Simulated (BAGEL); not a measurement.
**RI-MP2/6-31G(d) (density fitting with qzvpp-jkfit, spherical functions) run of GaH2SOF (SMILES [OH][Ga]([F])[SH])**

Aim: the energy change on altering one bond length of GaH2SOF at RI-MP2/6-31G* (density fitting with qzvpp-jkfit, spherical functions), from 2 runs. 

The results are computed with BAGEL 1.2.2.

1 further run of the same task is left out (it didn't finish).

### 1 The molecule

GaH2SOF: 6 atoms, total charge 0, spin state singlet. SMILES: `[OH][Ga]([F])[SH]`. The shape is that of a PBE0-D4/def2-TZVP optimisation. This is one conformer, not always the lowest.

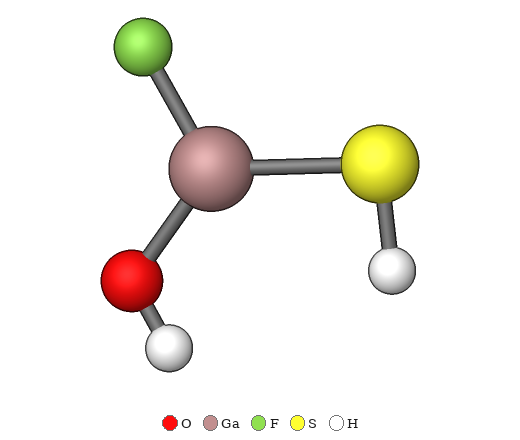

The structure, seen from a chosen angle (oxygen red, gallium pink, fluorine green, sulfur yellow, hydrogen white).

### 2 A single-point energy at RI-MP2/6-31G(d) (density fitting with qzvpp-jkfit, spherical functions)

The input, input.json:

```json
{ "bagel" : [

{
  "title" : "molecule",
  "basis" : "6-31gs.json",
  "df_basis" : "qzvpp-jkfit",
  "angstrom" : "true",
  "geometry" : [
    { "atom" : "O", "xyz" : [       1.077100,      -0.243800,      -1.220400 ] },
    { "atom" : "Ga", "xyz" : [       0.325400,      -0.426500,       0.370600 ] },
    { "atom" : "F", "xyz" : [       1.149900,      -1.539900,       1.425000 ] },
    { "atom" : "S", "xyz" : [      -1.460000,       0.544100,       1.159300 ] },
    { "atom" : "H", "xyz" : [       0.625600,       0.364900,      -1.808800 ] },
    { "atom" : "H", "xyz" : [      -1.676000,       1.237100,       0.028100 ] }
  ]
},

{
  "title" : "hf"
},

{
  "title" : "mp2",
  "ncore" : 16
}

]}
```

The basis set 6-31G* is read from a file made from the Basis Set Exchange's data (not shown).

Started as:

```bash
$ BAGEL_NUM_THREADS=1 BAGEL input.json > input.out
```

Output:

```text
* using 1 threads per process

  ===============================================================
  ===============================================================

  *** Geometry ***

  { "atom" : "O", "xyz" : [      2.035424,     -0.460715,     -2.306222 ] },
  { "atom" : "Ga", "xyz" : [      0.614917,     -0.805968,      0.700333 ] },
  { "atom" : "F", "xyz" : [      2.172996,     -2.909989,      2.692860 ] },
  { "atom" : "S", "xyz" : [     -2.759000,      1.028200,      2.190759 ] },
  { "atom" : "H", "xyz" : [      1.182213,      0.689561,     -3.418137 ] },
  { "atom" : "H", "xyz" : [     -3.167181,      2.337780,      0.053101 ] },

  Number of auxiliary basis functions:      584

  Since a DF basis is specified, we compute 2- and 3-index integrals:
    o Being stored without compression. Storage requirement is 0.031 GB

  Number of basis functions:       82
  Number of electrons      :       66

    * METHOD: MOLECULE                             0.40

  *** RHF ***

  === Nuclear Repulsion ===
   364.1846886589

      * DIIS with orbital gradients will be used.

  === RHF iteration (6-31gs.json) ===
      0      -2495.73369909          0.02428901           0.11
      1      -2495.89181557          0.01792335           0.11
      2      -2496.03885144          0.00123642           0.11
      3      -2496.04011762          0.00046521           0.11
      4      -2496.04025818          0.00012663           0.11
      5      -2496.04027376          0.00003499           0.11
      6      -2496.04027586          0.00001308           0.11
      7      -2496.04027623          0.00000338           0.11
      8      -2496.04027625          0.00000155           0.11
      9      -2496.04027626          0.00000064           0.11
     10      -2496.04027626          0.00000022           0.11
     11      -2496.04027626          0.00000011           0.11
     12      -2496.04027626          0.00000003           0.11
     13      -2496.04027626          0.00000001           0.11
     14      -2496.04027626          0.00000001           0.11
    * SCF iteration converged.

    * Permanent dipole moment:
           (    0.801478,    -0.988435,     0.834627) a.u.

    * METHOD: HF                                   1.90

  *** RHF ***

  === Nuclear Repulsion ===
   364.1846886589

      * DIIS with orbital gradients will be used.

  === RHF iteration (6-31gs.json) ===
      0      -2496.04027626          0.00000000           0.11
    * SCF iteration converged.

    * Permanent dipole moment:
           (    0.801478,    -0.988435,     0.834627) a.u.

  === DF-MP2 calculation ===

    * freezing 16 orbitals
    * 3-index integral transformation done
    * assembly done

      MP2 correlation energy:   -0.7126572363      0.05

      MP2 total energy:       -2496.7529334919

    * METHOD: MP2                                  0.28

  ===============================================================
```

Run time: 2.8 s. Hardware: 1 thread of Arm Neoverse V1, shared host; peak memory 0.15 GiB.

### 3 The distorted shape

The input, mp2.json:

```json
{ "bagel": [

{
  "title": "molecule",
  "basis": "6-31gs.json",
  "df_basis": "qzvpp-jkfit",
  "angstrom": true,
  "geometry": [
    { "atom": "O", "xyz": [    1.302598,   -0.188993,   -1.697674 ] },
    { "atom": "Ga", "xyz": [    0.325400,   -0.426500,    0.370600 ] },
    { "atom": "F", "xyz": [    1.149900,   -1.539900,    1.425000 ] },
    { "atom": "S", "xyz": [   -1.460000,    0.544100,    1.159300 ] },
    { "atom": "H", "xyz": [    0.851098,    0.419707,   -2.286074 ] },
    { "atom": "H", "xyz": [   -1.676000,    1.237100,    0.028100 ] }
  ]
},
{ "title": "hf" },
{ "title": "mp2", "ncore": 16 }

]}
```

The basis set 6-31G* is read from a file made from the Basis Set Exchange's data (not shown).

Started as:

```bash
$ BAGEL_NUM_THREADS=1 BAGEL mp2.json > mp2.out
```

Output:

```text
* using 1 threads per process

  ===============================================================
  ===============================================================

  *** Geometry ***

  { "atom" : "O", "xyz" : [      2.461553,     -0.357145,     -3.208139 ] },
  { "atom" : "Ga", "xyz" : [      0.614917,     -0.805968,      0.700333 ] },
  { "atom" : "F", "xyz" : [      2.172996,     -2.909989,      2.692860 ] },
  { "atom" : "S", "xyz" : [     -2.759000,      1.028200,      2.190759 ] },
  { "atom" : "H", "xyz" : [      1.608342,      0.793131,     -4.320054 ] },
  { "atom" : "H", "xyz" : [     -3.167181,      2.337780,      0.053101 ] },

  Number of auxiliary basis functions:      584

  Since a DF basis is specified, we compute 2- and 3-index integrals:
    o Being stored without compression. Storage requirement is 0.031 GB

  Number of basis functions:       82
  Number of electrons      :       66

    * METHOD: MOLECULE                             0.39

  *** RHF ***

  === Nuclear Repulsion ===
   341.2987687939

      * DIIS with orbital gradients will be used.

  === RHF iteration (6-31gs.json) ===
      0      -2495.58039532          0.02621624           0.11
      1      -2495.67301992          0.02419974           0.11
      2      -2495.96578745          0.00224209           0.11
      3      -2495.96933227          0.00108996           0.11
      4      -2495.97028737          0.00026891           0.11
      5      -2495.97043576          0.00010909           0.11
      6      -2495.97045992          0.00005402           0.11
      7      -2495.97046582          0.00001820           0.11
      8      -2495.97046635          0.00000576           0.11
      9      -2495.97046640          0.00000321           0.11
     10      -2495.97046642          0.00000123           0.11
     11      -2495.97046642          0.00000050           0.11
     12      -2495.97046642          0.00000019           0.11
     13      -2495.97046642          0.00000009           0.11
     14      -2495.97046642          0.00000003           0.11
     15      -2495.97046642          0.00000001           0.11
     16      -2495.97046642          0.00000001           0.11
    * SCF iteration converged.

    * Permanent dipole moment:
           (    1.185216,    -0.948300,     0.134801) a.u.

    * METHOD: HF                                   2.11

  *** RHF ***

  === Nuclear Repulsion ===
   341.2987687939

      * DIIS with orbital gradients will be used.

  === RHF iteration (6-31gs.json) ===
      0      -2495.97046642          0.00000000           0.11
    * SCF iteration converged.

    * Permanent dipole moment:
           (    1.185216,    -0.948300,     0.134801) a.u.

  === DF-MP2 calculation ===

    * freezing 16 orbitals
    * 3-index integral transformation done
    * assembly done

      MP2 correlation energy:   -0.7233664272      0.05

      MP2 total energy:       -2496.6938328479

    * METHOD: MP2                                  0.28

  ===============================================================
```

It took 3 s on 1 thread of Arm Neoverse V1, shared host; peak memory 0.15 GiB.

### 4 Summary of results

Level: RI-MP2/6-31G* (density fitting with qzvpp-jkfit, spherical functions), 16 core orbitals frozen.

| quantity | value |
| --- | --- |
| first shape: total energy | -2496.75293 Eh |
| first shape: correlation energy (16 core orbitals frozen) | -712.7 mEh |
| distorted shape: total energy | -2496.69383 Eh |
| distorted shape: correlation energy (16 core orbitals frozen) | -723.4 mEh |
| energy change with the O1–Ga2 bond stretched from 1.769 to 2.300 Å | 1.608 eV |

What this shows: With the O1–Ga2 bond stretched from 1.769 to 2.300 Å the energy rises by 1.61 eV (155 kJ/mol). The first shape isn't relaxed at this level, so the change isn't measured from a minimum.
